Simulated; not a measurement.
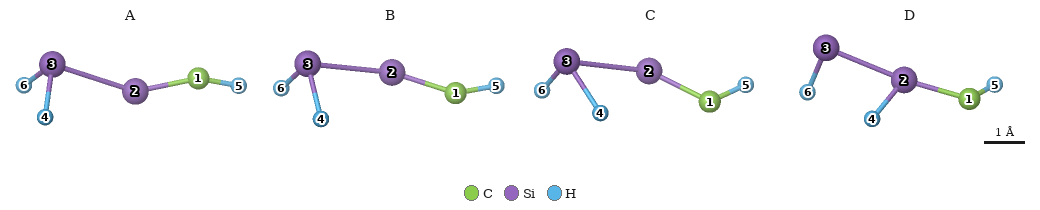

4 geometries from one relaxation of CH3Si2 (charge −1), in shuffled order. The picture is a ball-and-stick view, seen at a tilt.

Theory: RKS PBE-D4/def2-SVPD. (force threshold 0.03 eV/Å; at most 250 steps)

Put them in the order of the run, from the start to the converged end.

Answer. D, C, B, A. They are steps 0, 4, 7, 17, at +40.9 kcal/mol, +12.0 kcal/mol, +3.93 kcal/mol relative to the last. The atom that moves furthest after the best rigid fit is H4 (1.37 Å). By element the largest moves are H 1.37 Å, C 0.72 Å, Si 0.50 Å. Some distances before and after: Si2–H4 1.420 → 2.864 Å, Si3–H4 2.161 → 1.553 Å, Si2–Si3 2.167 → 2.361 Å, C1–Si2 1.727 → 1.654 Å. New bonds form: Si3–H4 (2.16 → 1.55 Å). Bonds break: Si2–H4 (1.42 → 2.86 Å). Among the angles between lasting bonds that change: Si2–C1–H5 122.3° → 157.1°, C1–Si2–Si3 172.2° → 149.5°, Si2–Si3–H6 84.6° → 91.7°. After 14 accepted moves (17 points after the start) the energy has fallen by 40.9 kcal/mol. Largest force component: 3.8 eV/Å at the start, 0.0023 eV/Å at the end. The line search rejected the trial steps at points 11, 13, 16 of the run, counted from 0. The forces were under the threshold at step 14 (counted from 0), but the run went on from there.

The run behind this (6 atoms in its input) took 11 s of wall time on 2 threads of Intel Xeon 6975P-C. The command was `dft run in.yaml --threads 2 --pin off --events-out ev --progress --plain --max-ram 4352MiB`. The host was shared, so the time is rough. The program was a development build.
